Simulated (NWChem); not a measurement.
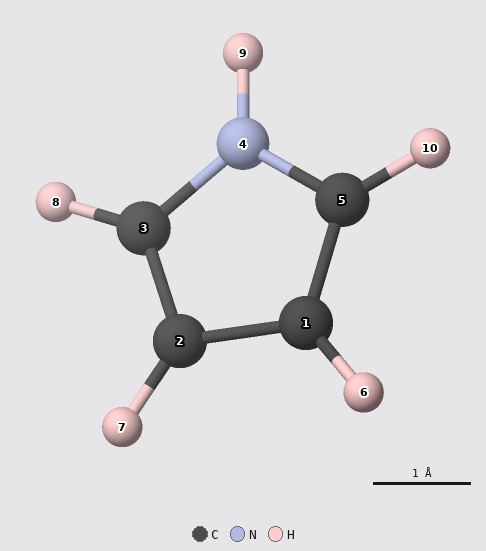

The structure as given in the input (ball-and-stick view, seen at an oblique angle; atoms are numbered from 1 in the order of the input). Bond lengths as drawn: C–C 1.37 to 1.42 Å, C–H 1.08 Å, C–N 1.36 Å and H–N 1.00 Å.

Molecular dynamics, with input and output: C4H5N

System: C4H5N.
Method: B97-2/STO-3G, RKS (NWChem 7.3.0).

The geometry comes from this level: PBE0-D4/def2-TZVP.

The input:
```python
from ase import Atoms
from ase.calculators.nwchem import NWChem
from ase import units
import numpy as np
from ase.md.velocitydistribution import MaxwellBoltzmannDistribution, Stationary, ZeroRotation
from ase.md.verlet import VelocityVerlet

mol = Atoms(['C', 'C', 'C', 'N', 'C', 'H', 'H', 'H', 'H', 'H'], positions=[
    [0.384600, 0.594100, -0.956400],
    [0.750200, -0.724400, -0.589800],
    [0.090300, -1.022300, 0.574600],
    [-0.655400, 0.066100, 0.918400],
    [-0.486100, 1.056300, -0.003400],
    [0.721300, 1.143400, -1.821400],
    [1.421500, -1.381800, -1.119400],
    [0.092400, -1.914300, 1.179700],
    [-1.241900, 0.129000, 1.729700],
    [-0.993800, 2.002600, 0.090700],
])

calc = NWChem(
    label='c4h5n',
    theory='dft',
    memory='2200 mb',
    basis='STO-3G',
    basispar='spherical',
    dft={'xc': 'becke97-2', 'mult': '1', 'grid': 'coarse', 'convergence': 'energy 1e-07', 'mulliken': None, 'print': 'low'},
)
mol.calc = calc

MaxwellBoltzmannDistribution(mol, temperature_K=1000, rng=np.random.default_rng(54530))
Stationary(mol)
ZeroRotation(mol)
dyn = VelocityVerlet(mol, timestep=0.25 * units.fs, trajectory="opt.traj", logfile="-")
dyn.run(10)
```

File c4h5n.nwi:
```
title "c4h5n"

permanent_dir c4h5n

scratch_dir c4h5n

start c4h5n

geometry units angstrom nocenter noautosym noautoz
  C  3.7388894156771901e-01 5.9777176499982865e-01 -9.3678117565312902e-01
  C  7.3813832037041538e-01 -7.2840976790408341e-01 -5.8182516236246751e-01
  C  8.9920837230272624e-02 -1.0260950207522295e+00 5.6947337713568624e-01
  N  -6.3807088443831816e-01 6.4310498959961382e-02 9.1990556150962843e-01
  C  -4.7317427847294158e-01 1.0515765446922769e+00 -1.2751674782032915e-02
  H  6.9542825500794891e-01 1.1537278496894914e+00 -1.8296931252706468e+00
  H  1.4024616876677196e+00 -1.3193066971181353e+00 -1.0622717164659534e+00
  H  1.2707970161486210e-01 -1.8742712934219383e+00 1.0669196878476659e+00
  H  -1.3300598497128644e+00 1.7421715714064101e-01 1.6989835158144126e+00
  H  -1.0143601020529349e+00 1.9749311594049204e+00 8.1614849576169546e-03
end

memory 2200 mb

basis spherical noprint
   * library STO-3G
end

dft
  xc becke97-2
  mult 1
  grid coarse
  convergence energy 1e-07
  mulliken
  print low
end

task dft gradient
```

Run on 1 thread of Intel Xeon (Granite Rapids), 16 GiB of memory available, shared host.

Run as:
```bash
export ASE_NWCHEM_COMMAND="nwchem PREFIX.nwi > PREFIX.nwo"
python run.py
```

Output:
```
DeprecationWarning: Use thermalize_momenta
Time[ps]      Etot[eV]     Epot[eV]     Ekin[eV]    T[K]
0.0000       -5646.1379   -5647.1385       1.0005   774.1
0.0003       -5646.1379   -5647.0943       0.9564   739.9
0.0005       -5646.1376   -5647.0193       0.8817   682.1
0.0007       -5646.1370   -5646.9193       0.7823   605.2
0.0010       -5646.1362   -5646.8047       0.6685   517.2
0.0013       -5646.1355   -5646.6905       0.5550   429.3
0.0015       -5646.1346   -5646.5922       0.4576   354.0
0.0018       -5646.1346   -5646.5253       0.3908   302.3
0.0020       -5646.1344   -5646.4981       0.3637   281.4
0.0022       -5646.1348   -5646.5126       0.3779   292.3
0.0025       -5646.1355   -5646.5623       0.4268   330.2
```

Trajectory as extended XYZ (Å, eV, eV/Å), 11 frames, from step=0 to step=10:
```
10
Properties=species:S:1:pos:R:3:forces:R:3 step=0 time_fs=0.0 energy=-5647.13846
C     0.3846    0.5941   -0.9564    0.1339   0.1170  -0.2750
C     0.7502   -0.7244   -0.5898    0.2085  -0.1530  -0.1988
C     0.0903   -1.0223    0.5746    0.8289  -1.4222  -0.2386
N    -0.6554    0.0661    0.9184   -0.2394   0.0251   0.3322
C    -0.4861    1.0563   -0.0034    0.0626   1.3317  -0.9997
H     0.7213    1.1434   -1.8214    0.1652   0.2447  -0.4076
H     1.4215   -1.3818   -1.1194    0.3156  -0.2972  -0.2567
H     0.0924   -1.9143    1.1797   -0.0243  -0.4741   0.3588
H    -1.2419    0.1290    1.7297   -1.1573   0.1245   1.6008
H    -0.9938    2.0026    0.0907   -0.2937   0.5035   0.0846
10
Properties=species:S:1:pos:R:3:forces:R:3 step=1 time_fs=0.2 energy=-5647.09429
C     0.3834    0.5945   -0.9542    0.3142   0.0661  -0.5200
C     0.7493   -0.7251   -0.5892   -0.2100   0.3327   0.1164
C     0.0901   -1.0230    0.5746    0.8442  -0.5924  -0.8267
N    -0.6535    0.0659    0.9184   -0.3094   0.1012   0.3816
C    -0.4848    1.0556   -0.0042    0.0181   1.2437  -0.9010
H     0.7185    1.1443   -1.8219    0.1448   0.1964  -0.3347
H     1.4147   -1.3709   -1.1099    0.7546  -0.7358  -0.6105
H     0.0960   -1.9008    1.1619   -0.0399  -1.3324   0.9733
H    -1.2485    0.1337    1.7234   -1.1453   0.0843   1.5947
H    -0.9945    1.9976    0.0819   -0.3714   0.6361   0.1268
10
Properties=species:S:1:pos:R:3:forces:R:3 step=2 time_fs=0.5 energy=-5647.01934
C     0.3821    0.5948   -0.9519    0.5009   0.0185  -0.7772
C     0.7483   -0.7258   -0.5886   -0.6414   0.8265   0.4353
C     0.0899   -1.0238    0.5745    0.8479   0.3018  -1.4378
N    -0.6516    0.0656    0.9184   -0.4234   0.1790   0.4915
C    -0.4834    1.0549   -0.0050   -0.0384   1.1716  -0.7925
H     0.7158    1.1453   -1.8227    0.1219   0.1434  -0.2542
H     1.4084   -1.3604   -1.1007    1.2086  -1.1817  -0.9708
H     0.0995   -1.8882    1.1446   -0.0486  -2.2510   1.6138
H    -1.2559    0.1384    1.7180   -1.0862   0.0388   1.5262
H    -0.9955    1.9929    0.0731   -0.4412   0.7532   0.1656
10
Properties=species:S:1:pos:R:3:forces:R:3 step=3 time_fs=0.8 energy=-5646.91930
C     0.3809    0.5952   -0.9498    0.6902  -0.0244  -1.0421
C     0.7473   -0.7265   -0.5879   -1.0625   1.3078   0.7379
C     0.0898   -1.0245    0.5744    0.8393   1.2140  -2.0394
N    -0.6498    0.0654    0.9184   -0.5817   0.2646   0.6553
C    -0.4821    1.0543   -0.0059   -0.1093   1.1196  -0.6747
H     0.7131    1.1464   -1.8235    0.0978   0.0873  -0.1692
H     1.4029   -1.3506   -1.0921    1.6579  -1.6156  -1.3216
H     0.1030   -1.8769    1.1283   -0.0499  -3.1892   2.2515
H    -1.2638    0.1432    1.7136   -0.9817  -0.0130   1.4015
H    -0.9967    1.9888    0.0645   -0.5000   0.8489   0.2007
10
Properties=species:S:1:pos:R:3:forces:R:3 step=4 time_fs=1.0 energy=-5646.80475
C     0.3797    0.5956   -0.9477    0.8793  -0.0618  -1.3109
C     0.7463   -0.7271   -0.5872   -1.4466   1.7521   1.0026
C     0.0897   -1.0252    0.5741    0.8184   2.0829  -2.5898
N    -0.6480    0.0652    0.9184   -0.7800   0.3572   0.8645
C    -0.4808    1.0537   -0.0069   -0.1963   1.0918  -0.5489
H     0.7105    1.1476   -1.8245    0.0735   0.0299  -0.0822
H     1.3983   -1.3418   -1.0843    2.0780  -2.0144  -1.6443
H     0.1065   -1.8675    1.1133   -0.0444  -4.0875   2.8471
H    -1.2724    0.1479    1.7099   -0.8363  -0.0704   1.2294
H    -0.9982    1.9851    0.0559   -0.5456   0.9202   0.2323
10
Properties=species:S:1:pos:R:3:forces:R:3 step=5 time_fs=1.2 energy=-5646.69049
C     0.3786    0.5960   -0.9456    1.0646  -0.0906  -1.5806
C     0.7452   -0.7276   -0.5865   -1.7636   2.1305   1.2083
C     0.0896   -1.0257    0.5738    0.7856   2.8346  -3.0404
N    -0.6462    0.0649    0.9185   -1.0104   0.4566   1.1064
C    -0.4794    1.0532   -0.0078   -0.3008   1.0911  -0.4159
H     0.7080    1.1487   -1.8255    0.0499  -0.0271   0.0039
H     1.3949   -1.3342   -1.0775    2.4414  -2.3529  -1.9184
H     0.1100   -1.8605    1.1001   -0.0337  -4.8737   3.3549
H    -1.2814    0.1527    1.7071   -0.6570  -0.1328   1.0212
H    -1.0000    1.9820    0.0475   -0.5761   0.9642   0.2607
10
Properties=species:S:1:pos:R:3:forces:R:3 step=6 time_fs=1.5 energy=-5646.59216
C     0.3775    0.5964   -0.9436    1.2539  -0.1225  -1.8539
C     0.7440   -0.7280   -0.5857   -1.9884   2.4254   1.3339
C     0.0896   -1.0262    0.5733    0.7438   3.3928  -3.3464
N    -0.6444    0.0648    0.9187   -1.2683   0.5632   1.3740
C    -0.4781    1.0528   -0.0088   -0.4252   1.1217  -0.2769
H     0.7055    1.1499   -1.8265    0.0282  -0.0822   0.0867
H     1.3931   -1.3280   -1.0718    2.7202  -2.6065  -2.1246
H     0.1134   -1.8565    1.0889   -0.0217  -5.4721   3.7315
H    -1.2909    0.1573    1.7048   -0.4519  -0.1996   0.7894
H    -1.0022    1.9794    0.0393   -0.5905   0.9799   0.2863
10
Properties=species:S:1:pos:R:3:forces:R:3 step=7 time_fs=1.8 energy=-5646.52534
C     0.3765    0.5967   -0.9417    1.4254  -0.1433  -2.1093
C     0.7427   -0.7283   -0.5848   -2.0879   2.6099   1.3555
C     0.0896   -1.0264    0.5726    0.6991   3.6822  -3.4678
N    -0.6427    0.0646    0.9189   -1.5448   0.6796   1.6527
C    -0.4768    1.0524   -0.0098   -0.5607   1.1806  -0.1432
H     0.7029    1.1510   -1.8275    0.0085  -0.1335   0.1640
H     1.3928   -1.3233   -1.0674    2.8910  -2.7580  -2.2464
H     0.1168   -1.8558    1.0798   -0.0126  -5.8162   3.9409
H    -1.3006    0.1618    1.7030   -0.2307  -0.2681   0.5445
H    -1.0047    1.9775    0.0312   -0.5873   0.9666   0.3093
10
Properties=species:S:1:pos:R:3:forces:R:3 step=8 time_fs=2.0 energy=-5646.49815
C     0.3755    0.5971   -0.9400    1.5923  -0.1570  -2.3632
C     0.7412   -0.7285   -0.5839   -2.0526   2.6692   1.2723
C     0.0897   -1.0265    0.5717    0.6500   3.6684  -3.3839
N    -0.6411    0.0645    0.9191   -1.8261   0.8016   1.9266
C    -0.4756    1.0520   -0.0108   -0.7143   1.2679  -0.0053
H     0.7004    1.1520   -1.8284   -0.0075  -0.1806   0.2336
H     1.3943   -1.3203   -1.0643    2.9389  -2.7940  -2.2747
H     0.1203   -1.8585    1.0732   -0.0112  -5.8635   3.9649
H    -1.3105    0.1662    1.7015   -0.0017  -0.3372   0.2990
H    -1.0076    1.9761    0.0233   -0.5678   0.9252   0.3307
10
Properties=species:S:1:pos:R:3:forces:R:3 step=9 time_fs=2.2 energy=-5646.51262
C     0.3747    0.5974   -0.9383    1.7450  -0.1679  -2.5978
C     0.7397   -0.7285   -0.5829   -1.8736   2.6128   1.0718
C     0.0898   -1.0264    0.5707    0.6071   3.3363  -3.1016
N    -0.6395    0.0644    0.9195   -2.1085   0.9279   2.1927
C    -0.4743    1.0518   -0.0118   -0.8809   1.3800   0.1309
H     0.6979    1.1529   -1.8291   -0.0194  -0.2220   0.2931
H     1.3975   -1.3190   -1.0627    2.8570  -2.7126  -2.2075
H     0.1237   -1.8647    1.0689   -0.0207  -5.6062   3.8057
H    -1.3203    0.1703    1.7002    0.2262  -0.4061   0.0621
H    -1.0108    1.9752    0.0156   -0.5321   0.8580   0.3505
10
Properties=species:S:1:pos:R:3:forces:R:3 step=10 time_fs=2.5 energy=-5646.56232
C     0.3739    0.5978   -0.9368    1.8827  -0.1734  -2.8139
C     0.7381   -0.7284   -0.5818   -1.5582   2.4419   0.7667
C     0.0899   -1.0261    0.5695    0.5685   2.7203  -2.6435
N    -0.6381    0.0643    0.9199   -2.3810   1.0562   2.4389
C    -0.4732    1.0516   -0.0127   -1.0579   1.5121   0.2644
H     0.6954    1.1537   -1.8297   -0.0271  -0.2566   0.3411
H     1.4025   -1.3193   -1.0623    2.6517  -2.5227  -2.0514
H     0.1271   -1.8743    1.0669   -0.0427  -5.0732   3.4868
H    -1.3301    0.1742    1.6990    0.4456  -0.4728  -0.1583
H    -1.0144    1.9749    0.0082   -0.4817   0.7682   0.3692
```

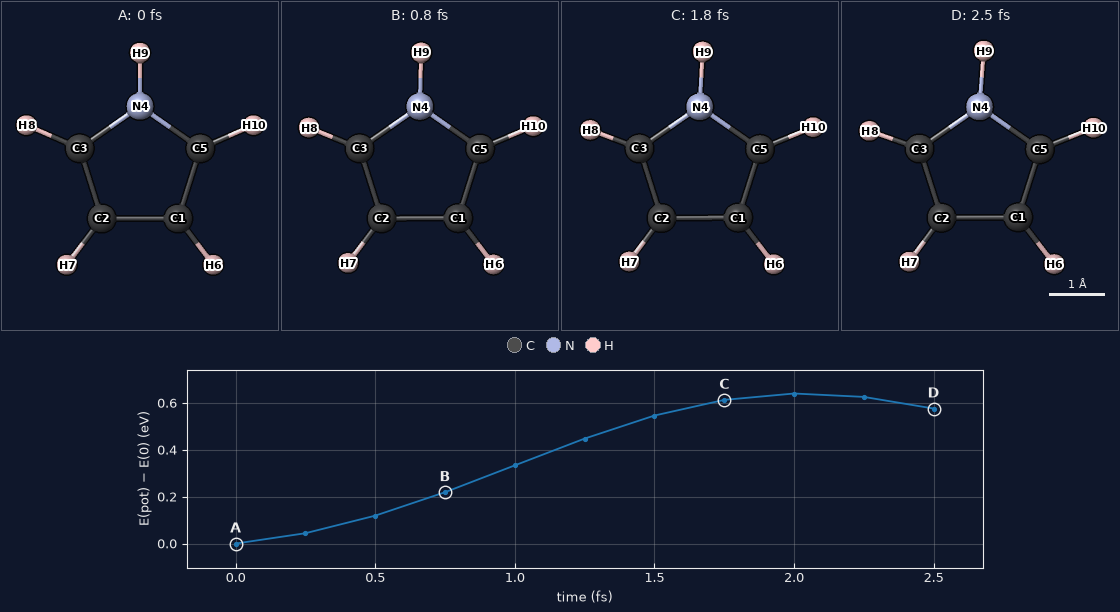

Frames of the molecular dynamics (ball-and-stick, seen on its broad side) above the curves, on which the letters mark them. The trajectory kept here has 11 frames over 2.5 fs. The potential energy ends 0.576 eV above its first value. After an unweighted best fit of the last frame on the first, the root-mean-square displacement is 0.06 Å, and H8 has moved furthest (0.11 Å).

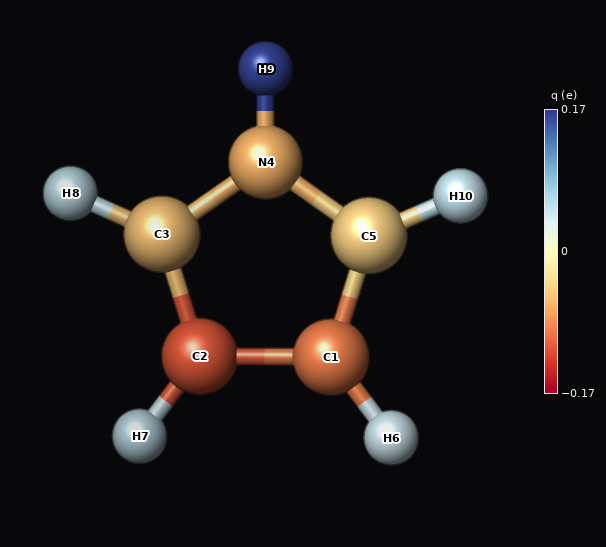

Löwdin charges, as the colour of each atom (ball-and-stick view, seen on its broad side; atoms are numbered from 1 in the order of the input). By element: C −0.11 to −0.04, N −0.06 and H +0.04 to +0.16 e.

Summary:

| quantity | value |
| --- | --- |
| outcome | finished |
| trajectory | 11 frames kept, 2.5 fs |
| potential energy (last step) | −207.507340 hartree |
| largest force (last step) | 6.156 eV/Å |
| wall time | 28 s |
| peak memory | 0.19 GiB |

Notes:

So short a trajectory is not equilibrated.
